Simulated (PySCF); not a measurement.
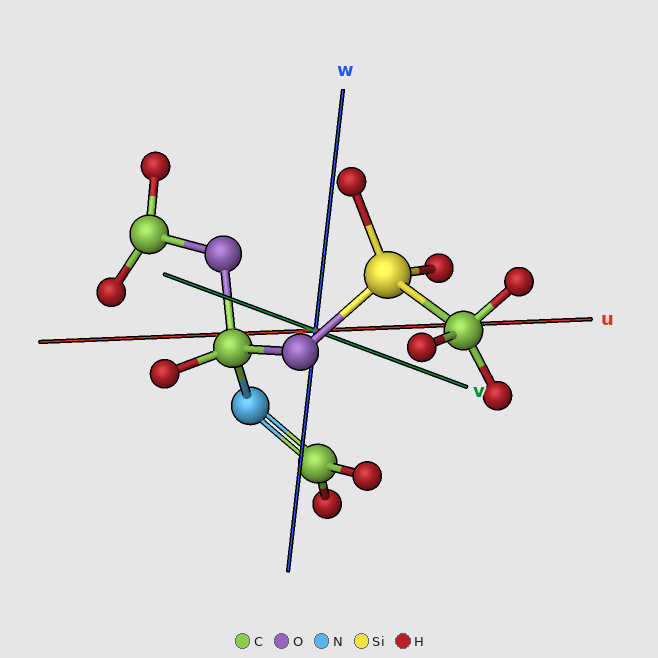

The lines u, v and w are the principal axes of the g tensor. The species is neutral and a spin doublet. The geometry was computed by an optimisation with GFN2-xTB. No frequency run is at hand to confirm it as a minimum. Properties computed with UKS B3LYP, pcH-1 on C H N O Si, non-relativistic, mean-field spin-orbit, GIAO (PySCF 2.14.0).

Along which axis does g lie farthest from the free-electron value?

Answer. Along w: the shift is 1823 ppm.

Give the principal values and shifts.

| axis | g | shift (ppm) |
| --- | --- | --- |
| u | 2.00331 | 987 |
| v | 2.00214 | −182 |
| w | 2.00414 | 1823 |

The geometry is semi-empirical. Around Si such bond lengths and angles can be off by a tenth of an ångström or more and by several degrees, and values that hang on the shape move with them.

Timing: the PySCF run behind this (18 atoms in its input) took 2 min (wall time) on one thread of Arm Neoverse V1, with a peak memory of 1.1 GiB. The host was shared with other jobs.
